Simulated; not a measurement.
Run report: BNH$_{4}$ClF, molecular dynamics (part 1 of 4)

- system: BNH$_{4}$ClF
- method: RKS BHLYP-D4/def2-SVP

It belongs to a series of runs on one base structure; here: dynamics from the highest image of the converged band. Figures and captions count atoms from 1; the log counts them from 0 in places.

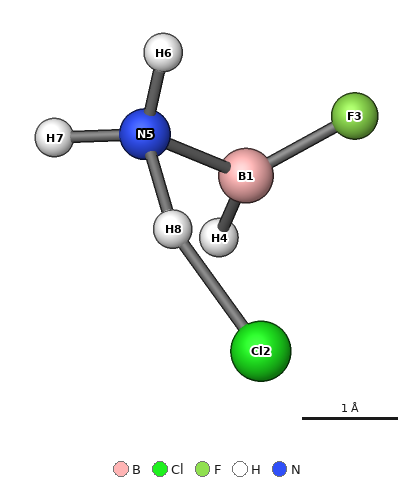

Figure 1. The structure as given in the input (ball-and-stick view, seen at a tilt; atoms are numbered from 1 in the order of the input).

Input file:
```yaml
crystal:
  periodic: [false, false, false]
  atoms:
    - { symbol: B, position_ang: [0.066374, 0.449133, -0.098648] }
    - { symbol: Cl, position_ang: [-0.417088, -0.353315, 2.29336] }
    - { symbol: F, position_ang: [1.216017, -0.10888, -0.385282] }
    - { symbol: H, position_ang: [-0.946844, 0.132711, -0.631191] }
    - { symbol: "N", position_ang: [0.149837, 1.739433, 0.659078] }
    - { symbol: H, position_ang: [1.070434, 2.15826, 0.704474] }
    - { symbol: H, position_ang: [-0.564493, 2.426966, 0.46316] }
    - { symbol: H, position_ang: [-0.105636, 1.08349, 1.684446] }
basis:
  gaussian: { orbitals: def2-SVP }
hamiltonian:
  xc: { name: BHLYP }
  dispersion: d4
md:
  timestep: 0.5
  n_steps: 200
  ensemble: nve
  temperature: 100.0
  initial_velocities: maxwell_boltzmann
  seed: 11572
```

Machine: 1 thread of Arm Neoverse V1, 24 GiB of memory available, shared host.

Run as:
```bash
dft run input.yaml --threads 1 --pin off --max-ram 2048MiB --backend cpu --events-out ev --progress --plain --runs-dir out
```

Output:
```
Engine: dft, aarch64-unknown-linux-gnu
Functional definition: BHLYP
  parameter a = 0.5
  exchange = (1 - a)*b88_x + a*exact_x
  correlation = lyp_c
855 factors; integrals over basis functions are off by at most 3.1e-4 eV
mean field evaluation 1: about -17460.3936 eV, gradient 3.9e1 eV
mean field evaluation 2: about -17461.1345 eV, gradient 3.5e1 eV
mean field evaluation 4: about -17463.1729 eV, gradient 9.9e-1 eV
mean field evaluation 8: about -17463.2617 eV, gradient 7.8e-2 eV
mean field -17463.26169238 eV, -641.7630301712 hartree, gradient 7.2e-5 eV, S^2 0.000000; 0 other end points of the search recorded, 0 dependent functions left out
the calculation of the forces begins
reference -17463.26182896 eV, -641.7630351904 hartree; 21, 21 occupied and 59, 59 virtual orbitals, 855 factors
md step     0: t =     0.00 fs  T =   100.0 K  F+E_penalty+E_count = -17463.40709292 eV  E_kin = 0.077556 eV  conserved = -17463.32953692 eV  (25 SCF iters)
these checks for a lower state are left out or cut short: starts, cluster_reference, orbital_swaps, neighbouring_geometries, increment
855 factors; integrals over basis functions are off by at most 3.3e-4 eV
mean field evaluation 16: about -17463.1681 eV, gradient 8.8e-1 eV
mean field -17463.25683647 eV, -641.7628517197 hartree, gradient 1.4e-5 eV, S^2 0.000000; 0 other end points of the search recorded, 0 dependent functions left out
the calculation of the forces begins
reference -17463.25697320 eV, -641.7628567442 hartree; 21, 21 occupied and 59, 59 virtual orbitals, 855 factors
md step     1: t =     0.50 fs  T =    93.9 K  F+E_penalty+E_count = -17463.40218727 eV  E_kin = 0.072848 eV  conserved = -17463.32933917 eV  (25 SCF iters)
[... from here on the SCF iterations and repeated set-up lines of each step are left out, up to the last step ...]
md step     2: t =     1.00 fs  T =    78.8 K  F+E_penalty+E_count = -17463.39007209 eV  E_kin = 0.061077 eV  conserved = -17463.32899479 eV  (24 SCF iters)
md step     3: t =     1.50 fs  T =    61.0 K  F+E_penalty+E_count = -17463.37593287 eV  E_kin = 0.047278 eV  conserved = -17463.32865509 eV  (25 SCF iters)
md step     4: t =     2.00 fs  T =    47.2 K  F+E_penalty+E_count = -17463.36502802 eV  E_kin = 0.036598 eV  conserved = -17463.32842959 eV  (26 SCF iters)
md step     5: t =     2.50 fs  T =    41.9 K  F+E_penalty+E_count = -17463.36090081 eV  E_kin = 0.032526 eV  conserved = -17463.32837464 eV  (24 SCF iters)
md step     6: t =     3.00 fs  T =    46.3 K  F+E_penalty+E_count = -17463.36442395 eV  E_kin = 0.035924 eV  conserved = -17463.32849948 eV  (25 SCF iters)
md step     7: t =     3.50 fs  T =    57.8 K  F+E_penalty+E_count = -17463.37363407 eV  E_kin = 0.044864 eV  conserved = -17463.32877009 eV  (26 SCF iters)
md step     8: t =     4.00 fs  T =    71.2 K  F+E_penalty+E_count = -17463.38430811 eV  E_kin = 0.055202 eV  conserved = -17463.32910599 eV  (26 SCF iters)
md step     9: t =     4.50 fs  T =    79.8 K  F+E_penalty+E_count = -17463.39130230 eV  E_kin = 0.061922 eV  conserved = -17463.32938012 eV  (26 SCF iters)
md step    10: t =     5.00 fs  T =    78.8 K  F+E_penalty+E_count = -17463.39058716 eV  E_kin = 0.061141 eV  conserved = -17463.32944621 eV  (26 SCF iters)
md step    11: t =     5.50 fs  T =    67.4 K  F+E_penalty+E_count = -17463.38147618 eV  E_kin = 0.052261 eV  conserved = -17463.32921473 eV  (26 SCF iters)
md step    12: t =     6.00 fs  T =    50.4 K  F+E_penalty+E_count = -17463.36785231 eV  E_kin = 0.039098 eV  conserved = -17463.32875471 eV  (26 SCF iters)
md step    13: t =     6.50 fs  T =    36.9 K  F+E_penalty+E_count = -17463.35694224 eV  E_kin = 0.028622 eV  conserved = -17463.32831988 eV  (26 SCF iters)
md step    14: t =     7.00 fs  T =    35.1 K  F+E_penalty+E_count = -17463.35541754 eV  E_kin = 0.027217 eV  conserved = -17463.32820064 eV  (25 SCF iters)
md step    15: t =     7.50 fs  T =    47.2 K  F+E_penalty+E_count = -17463.36508840 eV  E_kin = 0.036604 eV  conserved = -17463.32848465 eV  (25 SCF iters)
md step    16: t =     8.00 fs  T =    67.9 K  F+E_penalty+E_count = -17463.38162464 eV  E_kin = 0.052650 eV  conserved = -17463.32897503 eV  (25 SCF iters)
md step    17: t =     8.50 fs  T =    87.8 K  F+E_penalty+E_count = -17463.39745116 eV  E_kin = 0.068087 eV  conserved = -17463.32936393 eV  (25 SCF iters)
md step    18: t =     9.00 fs  T =    99.2 K  F+E_penalty+E_count = -17463.40636098 eV  E_kin = 0.076897 eV  conserved = -17463.32946372 eV  (32 SCF iters)
md step    19: t =     9.50 fs  T =    99.5 K  F+E_penalty+E_count = -17463.40647680 eV  E_kin = 0.077194 eV  conserved = -17463.32928306 eV  (26 SCF iters)
md step    20: t =    10.00 fs  T =    92.0 K  F+E_penalty+E_count = -17463.40029769 eV  E_kin = 0.071345 eV  conserved = -17463.32895294 eV  (25 SCF iters)
md step    21: t =    10.50 fs  T =    82.7 K  F+E_penalty+E_count = -17463.39279004 eV  E_kin = 0.064167 eV  conserved = -17463.32862283 eV  (25 SCF iters)
md step    22: t =    11.00 fs  T =    78.2 K  F+E_penalty+E_count = -17463.38906210 eV  E_kin = 0.060660 eV  conserved = -17463.32840214 eV  (25 SCF iters)
md step    23: t =    11.50 fs  T =    82.8 K  F+E_penalty+E_count = -17463.39258803 eV  E_kin = 0.064242 eV  conserved = -17463.32834636 eV  (25 SCF iters)
md step    24: t =    12.00 fs  T =    97.7 K  F+E_penalty+E_count = -17463.40426561 eV  E_kin = 0.075801 eV  conserved = -17463.32846481 eV  (26 SCF iters)
md step    25: t =    12.50 fs  T =   120.6 K  F+E_penalty+E_count = -17463.42224746 eV  E_kin = 0.093521 eV  conserved = -17463.32872666 eV  (26 SCF iters)
md step    26: t =    13.00 fs  T =   146.2 K  F+E_penalty+E_count = -17463.44246499 eV  E_kin = 0.113406 eV  conserved = -17463.32905918 eV  (32 SCF iters)
md step    27: t =    13.50 fs  T =   168.3 K  F+E_penalty+E_count = -17463.45984694 eV  E_kin = 0.130501 eV  conserved = -17463.32934634 eV  (32 SCF iters)
md step    28: t =    14.00 fs  T =   181.5 K  F+E_penalty+E_count = -17463.47019086 eV  E_kin = 0.140740 eV  conserved = -17463.32945048 eV  (32 SCF iters)
md step    29: t =    14.50 fs  T =   184.4 K  F+E_penalty+E_count = -17463.47227338 eV  E_kin = 0.142994 eV  conserved = -17463.32927958 eV  (32 SCF iters)
md step    30: t =    15.00 fs  T =   180.8 K  F+E_penalty+E_count = -17463.46913320 eV  E_kin = 0.140250 eV  conserved = -17463.32888289 eV  (32 SCF iters)
md step    31: t =    15.50 fs  T =   178.8 K  F+E_penalty+E_count = -17463.46715211 eV  E_kin = 0.138668 eV  conserved = -17463.32848459 eV  (32 SCF iters)
md step    32: t =    16.00 fs  T =   186.0 K  F+E_penalty+E_count = -17463.47259270 eV  E_kin = 0.144237 eV  conserved = -17463.32835587 eV  (32 SCF iters)
md step    33: t =    16.50 fs  T =   205.0 K  F+E_penalty+E_count = -17463.48756472 eV  E_kin = 0.158975 eV  conserved = -17463.32858943 eV  (32 SCF iters)
md step    34: t =    17.00 fs  T =   231.6 K  F+E_penalty+E_count = -17463.50866308 eV  E_kin = 0.179654 eV  conserved = -17463.32900917 eV  (32 SCF iters, 3 dispersion substeps)
md step    35: t =    17.50 fs  T =   258.2 K  F+E_penalty+E_count = -17463.52954506 eV  E_kin = 0.200218 eV  conserved = -17463.32932705 eV  (32 SCF iters, 3 dispersion substeps)
md step    36: t =    18.00 fs  T =   278.3 K  F+E_penalty+E_count = -17463.54520394 eV  E_kin = 0.215829 eV  conserved = -17463.32937522 eV  (32 SCF iters, 3 dispersion substeps)
md step    37: t =    18.50 fs  T =   290.6 K  F+E_penalty+E_count = -17463.55460154 eV  E_kin = 0.225415 eV  conserved = -17463.32918606 eV  (26 SCF iters, 3 dispersion substeps)
md step    38: t =    19.00 fs  T =   298.4 K  F+E_penalty+E_count = -17463.56035937 eV  E_kin = 0.231450 eV  conserved = -17463.32890897 eV  (32 SCF iters, 3 dispersion substeps)
md step    39: t =    19.50 fs  T =   306.8 K  F+E_penalty+E_count = -17463.56660439 eV  E_kin = 0.237916 eV  conserved = -17463.32868811 eV  (32 SCF iters, 3 dispersion substeps)
md step    40: t =    20.00 fs  T =   320.0 K  F+E_penalty+E_count = -17463.57675910 eV  E_kin = 0.248162 eV  conserved = -17463.32859665 eV  (32 SCF iters, 3 dispersion substeps)
md step    41: t =    20.50 fs  T =   340.0 K  F+E_penalty+E_count = -17463.59232725 eV  E_kin = 0.263689 eV  conserved = -17463.32863848 eV  (32 SCF iters, 3 dispersion substeps)
md step    42: t =    21.00 fs  T =   366.1 K  F+E_penalty+E_count = -17463.61273684 eV  E_kin = 0.283956 eV  conserved = -17463.32878106 eV  (32 SCF iters, 3 dispersion substeps)
md step    43: t =    21.50 fs  T =   395.6 K  F+E_penalty+E_count = -17463.63580328 eV  E_kin = 0.306822 eV  conserved = -17463.32898083 eV  (32 SCF iters, 3 dispersion substeps)
md step    44: t =    22.00 fs  T =   424.5 K  F+E_penalty+E_count = -17463.65843793 eV  E_kin = 0.329252 eV  conserved = -17463.32918604 eV  (32 SCF iters, 3 dispersion substeps)
md step    45: t =    22.50 fs  T =   449.0 K  F+E_penalty+E_count = -17463.67752964 eV  E_kin = 0.348203 eV  conserved = -17463.32932686 eV  (32 SCF iters, 3 dispersion substeps)
md step    46: t =    23.00 fs  T =   466.5 K  F+E_penalty+E_count = -17463.69108950 eV  E_kin = 0.361770 eV  conserved = -17463.32931970 eV  (32 SCF iters, 3 dispersion substeps)
md step    47: t =    23.50 fs  T =   477.6 K  F+E_penalty+E_count = -17463.69952361 eV  E_kin = 0.370413 eV  conserved = -17463.32911069 eV  (32 SCF iters, 3 dispersion substeps)
md step    48: t =    24.00 fs  T =   486.9 K  F+E_penalty+E_count = -17463.70634108 eV  E_kin = 0.377591 eV  conserved = -17463.32874958 eV  (32 SCF iters, 3 dispersion substeps)
md step    49: t =    24.50 fs  T =   501.3 K  F+E_penalty+E_count = -17463.71724061 eV  E_kin = 0.388816 eV  conserved = -17463.32842489 eV  (32 SCF iters, 3 dispersion substeps)
md step    50: t =    25.00 fs  T =   527.1 K  F+E_penalty+E_count = -17463.73719116 eV  E_kin = 0.408819 eV  conserved = -17463.32837169 eV  (32 SCF iters, 3 dispersion substeps)
md step    51: t =    25.50 fs  T =   565.1 K  F+E_penalty+E_count = -17463.76695406 eV  E_kin = 0.438272 eV  conserved = -17463.32868241 eV  (32 SCF iters, 3 dispersion substeps)
md step    52: t =    26.00 fs  T =   609.4 K  F+E_penalty+E_count = -17463.80179679 eV  E_kin = 0.472600 eV  conserved = -17463.32919674 eV  (32 SCF iters, 3 dispersion substeps)
md step    53: t =    26.50 fs  T =   650.3 K  F+E_penalty+E_count = -17463.83391678 eV  E_kin = 0.504310 eV  conserved = -17463.32960675 eV  (32 SCF iters, 3 dispersion substeps)
md step    54: t =    27.00 fs  T =   680.0 K  F+E_penalty+E_count = -17463.85704805 eV  E_kin = 0.527371 eV  conserved = -17463.32967730 eV  (26 SCF iters, 3 dispersion substeps)
md step    55: t =    27.50 fs  T =   697.1 K  F+E_penalty+E_count = -17463.87003393 eV  E_kin = 0.540647 eV  conserved = -17463.32938734 eV  (31 SCF iters, 3 dispersion substeps)
md step    56: t =    28.00 fs  T =   707.0 K  F+E_penalty+E_count = -17463.87722351 eV  E_kin = 0.548311 eV  conserved = -17463.32891222 eV  (32 SCF iters, 3 dispersion substeps)
md step    57: t =    28.50 fs  T =   718.7 K  F+E_penalty+E_count = -17463.88586312 eV  E_kin = 0.557361 eV  conserved = -17463.32850207 eV  (32 SCF iters, 3 dispersion substeps)
md step    58: t =    29.00 fs  T =   740.1 K  F+E_penalty+E_count = -17463.90230196 eV  E_kin = 0.573963 eV  conserved = -17463.32833859 eV  (32 SCF iters, 3 dispersion substeps)
md step    59: t =    29.50 fs  T =   774.6 K  F+E_penalty+E_count = -17463.92917483 eV  E_kin = 0.600720 eV  conserved = -17463.32845456 eV  (32 SCF iters, 3 dispersion substeps)
md step    60: t =    30.00 fs  T =   820.1 K  F+E_penalty+E_count = -17463.96481108 eV  E_kin = 0.636057 eV  conserved = -17463.32875415 eV  (32 SCF iters, 3 dispersion substeps)
md step    61: t =    30.50 fs  T =   871.0 K  F+E_penalty+E_count = -17464.00462112 eV  E_kin = 0.675522 eV  conserved = -17463.32909897 eV  (32 SCF iters, 3 dispersion substeps)
md step    62: t =    31.00 fs  T =   920.4 K  F+E_penalty+E_count = -17464.04322972 eV  E_kin = 0.713852 eV  conserved = -17463.32937793 eV  (32 SCF iters, 3 dispersion substeps)
md step    63: t =    31.50 fs  T =   962.9 K  F+E_penalty+E_count = -17464.07629321 eV  E_kin = 0.746774 eV  conserved = -17463.32951901 eV  (32 SCF iters, 3 dispersion substeps)
md step    64: t =    32.00 fs  T =   995.7 K  F+E_penalty+E_count = -17464.10172835 eV  E_kin = 0.772255 eV  conserved = -17463.32947298 eV  (32 SCF iters, 3 dispersion substeps)
md step    65: t =    32.50 fs  T =  1020.3 K  F+E_penalty+E_count = -17464.12050636 eV  E_kin = 0.791286 eV  conserved = -17463.32922019 eV  (32 SCF iters, 3 dispersion substeps)
md step    66: t =    33.00 fs  T =  1041.9 K  F+E_penalty+E_count = -17464.13684958 eV  E_kin = 0.808028 eV  conserved = -17463.32882147 eV  (32 SCF iters, 3 dispersion substeps)
md step    67: t =    33.50 fs  T =  1068.5 K  F+E_penalty+E_count = -17464.15711478 eV  E_kin = 0.828655 eV  conserved = -17463.32845989 eV  (32 SCF iters, 3 dispersion substeps)
md step    68: t =    34.00 fs  T =  1107.0 K  F+E_penalty+E_count = -17464.18689568 eV  E_kin = 0.858520 eV  conserved = -17463.32837618 eV  (31 SCF iters, 3 dispersion substeps)
md step    69: t =    34.50 fs  T =  1158.8 K  F+E_penalty+E_count = -17464.22740898 eV  E_kin = 0.898714 eV  conserved = -17463.32869543 eV  (32 SCF iters, 3 dispersion substeps)
md step    70: t =    35.00 fs  T =  1217.7 K  F+E_penalty+E_count = -17464.27372531 eV  E_kin = 0.944435 eV  conserved = -17463.32928985 eV  (32 SCF iters, 3 dispersion substeps)
md step    71: t =    35.50 fs  T =  1272.5 K  F+E_penalty+E_count = -17464.31675328 eV  E_kin = 0.986912 eV  conserved = -17463.32984104 eV  (26 SCF iters, 3 dispersion substeps)
md step    72: t =    36.00 fs  T =  1312.6 K  F+E_penalty+E_count = -17464.34804423 eV  E_kin = 1.017991 eV  conserved = -17463.33005326 eV  (31 SCF iters, 3 dispersion substeps)
md step    73: t =    36.50 fs  T =  1333.8 K  F+E_penalty+E_count = -17464.36428267 eV  E_kin = 1.034447 eV  conserved = -17463.32983616 eV  (31 SCF iters, 3 dispersion substeps)
md step    74: t =    37.00 fs  T =  1340.1 K  F+E_penalty+E_count = -17464.36870829 eV  E_kin = 1.039366 eV  conserved = -17463.32934277 eV  (31 SCF iters, 3 dispersion substeps)
md step    75: t =    37.50 fs  T =  1340.9 K  F+E_penalty+E_count = -17464.36883479 eV  E_kin = 1.039966 eV  conserved = -17463.32886910 eV  (31 SCF iters, 3 dispersion substeps)
md step    76: t =    38.00 fs  T =  1345.2 K  F+E_penalty+E_count = -17464.37196930 eV  E_kin = 1.043291 eV  conserved = -17463.32867843 eV  (31 SCF iters, 3 dispersion substeps)
md step    77: t =    38.50 fs  T =  1356.9 K  F+E_penalty+E_count = -17464.38120197 eV  E_kin = 1.052350 eV  conserved = -17463.32885181 eV  (32 SCF iters, 3 dispersion substeps)
md step    78: t =    39.00 fs  T =  1373.0 K  F+E_penalty+E_count = -17464.39410213 eV  E_kin = 1.064832 eV  conserved = -17463.32927044 eV  (31 SCF iters, 3 dispersion substeps)
md step    79: t =    39.50 fs  T =  1385.7 K  F+E_penalty+E_count = -17464.40442364 eV  E_kin = 1.074696 eV  conserved = -17463.32972787 eV  (30 SCF iters, 3 dispersion substeps)
md step    80: t =    40.00 fs  T =  1386.3 K  F+E_penalty+E_count = -17464.40523393 eV  E_kin = 1.075180 eV  conserved = -17463.33005415 eV  (30 SCF iters, 3 dispersion substeps)
md step    81: t =    40.50 fs  T =  1368.6 K  F+E_penalty+E_count = -17464.39161863 eV  E_kin = 1.061458 eV  conserved = -17463.33016024 eV  (31 SCF iters, 3 dispersion substeps)
md step    82: t =    41.00 fs  T =  1330.9 K  F+E_penalty+E_count = -17464.36219009 eV  E_kin = 1.032171 eV  conserved = -17463.33001957 eV  (31 SCF iters, 3 dispersion substeps)
md step    83: t =    41.50 fs  T =  1276.3 K  F+E_penalty+E_count = -17464.31954226 eV  E_kin = 0.989885 eV  conserved = -17463.32965736 eV  (30 SCF iters, 3 dispersion substeps)
md step    84: t =    42.00 fs  T =  1212.8 K  F+E_penalty+E_count = -17464.26975153 eV  E_kin = 0.940572 eV  conserved = -17463.32917921 eV  (32 SCF iters, 3 dispersion substeps)
md step    85: t =    42.50 fs  T =  1149.9 K  F+E_penalty+E_count = -17464.22057634 eV  E_kin = 0.891791 eV  conserved = -17463.32878489 eV  (32 SCF iters, 3 dispersion substeps)
md step    86: t =    43.00 fs  T =  1095.5 K  F+E_penalty+E_count = -17464.17829680 eV  E_kin = 0.849606 eV  conserved = -17463.32869083 eV  (31 SCF iters, 3 dispersion substeps)
md step    87: t =    43.50 fs  T =  1051.5 K  F+E_penalty+E_count = -17464.14445673 eV  E_kin = 0.815483 eV  conserved = -17463.32897338 eV  (32 SCF iters, 3 dispersion substeps)
md step    88: t =    44.00 fs  T =  1012.6 K  F+E_penalty+E_count = -17464.11479880 eV  E_kin = 0.785323 eV  conserved = -17463.32947533 eV  (26 SCF iters, 3 dispersion substeps)
md step    89: t =    44.50 fs  T =   969.4 K  F+E_penalty+E_count = -17464.08169813 eV  E_kin = 0.751811 eV  conserved = -17463.32988743 eV  (30 SCF iters, 3 dispersion substeps)
md step    90: t =    45.00 fs  T =   914.1 K  F+E_penalty+E_count = -17464.03887048 eV  E_kin = 0.708929 eV  conserved = -17463.32994113 eV  (30 SCF iters, 3 dispersion substeps)
md step    91: t =    45.50 fs  T =   845.7 K  F+E_penalty+E_count = -17463.98548840 eV  E_kin = 0.655926 eV  conserved = -17463.32956217 eV  (30 SCF iters, 3 dispersion substeps)
md step    92: t =    46.00 fs  T =   771.6 K  F+E_penalty+E_count = -17463.92735631 eV  E_kin = 0.598453 eV  conserved = -17463.32890374 eV  (31 SCF iters, 3 dispersion substeps)
md step    93: t =    46.50 fs  T =   704.4 K  F+E_penalty+E_count = -17463.87457713 eV  E_kin = 0.546310 eV  conserved = -17463.32826707 eV  (30 SCF iters, 3 dispersion substeps)
md step    94: t =    47.00 fs  T =   656.3 K  F+E_penalty+E_count = -17463.83695990 eV  E_kin = 0.509024 eV  conserved = -17463.32793612 eV  (25 SCF iters, 3 dispersion substeps)
md step    95: t =    47.50 fs  T =   634.0 K  F+E_penalty+E_count = -17463.81968336 eV  E_kin = 0.491666 eV  conserved = -17463.32801696 eV  (25 SCF iters, 3 dispersion substeps)
md step    96: t =    48.00 fs  T =   636.0 K  F+E_penalty+E_count = -17463.82161902 eV  E_kin = 0.493220 eV  conserved = -17463.32839857 eV  (31 SCF iters, 3 dispersion substeps)
md step    97: t =    48.50 fs  T =   655.1 K  F+E_penalty+E_count = -17463.83692371 eV  E_kin = 0.508064 eV  conserved = -17463.32885949 eV  (31 SCF iters, 3 dispersion substeps)
md step    98: t =    49.00 fs  T =   682.3 K  F+E_penalty+E_count = -17463.85838984 eV  E_kin = 0.529181 eV  conserved = -17463.32920896 eV  (30 SCF iters, 3 dispersion substeps)
md step    99: t =    49.50 fs  T =   710.6 K  F+E_penalty+E_count = -17463.88047007 eV  E_kin = 0.551121 eV  conserved = -17463.32934859 eV  (31 SCF iters, 3 dispersion substeps)
md step   100: t =    50.00 fs  T =   737.1 K  F+E_penalty+E_count = -17463.90093635 eV  E_kin = 0.571677 eV  conserved = -17463.32925971 eV  (31 SCF iters, 3 dispersion substeps)
md step   101: t =    50.50 fs  T =   763.6 K  F+E_penalty+E_count = -17463.92123632 eV  E_kin = 0.592253 eV  conserved = -17463.32898306 eV  (31 SCF iters, 3 dispersion substeps)
md step   102: t =    51.00 fs  T =   795.8 K  F+E_penalty+E_count = -17463.94578722 eV  E_kin = 0.617157 eV  conserved = -17463.32863038 eV  (32 SCF iters, 3 dispersion substeps)
md step   103: t =    51.50 fs  T =   840.3 K  F+E_penalty+E_count = -17463.98010324 eV  E_kin = 0.651715 eV  conserved = -17463.32838821 eV  (32 SCF iters, 3 dispersion substeps)
```

Run time: the BHLYP-D4/def2-SVP dynamics run behind this (8 atoms in its input) took 10 min of wall time on one thread of Arm Neoverse V1. The machine was shared, and the program was a development build.
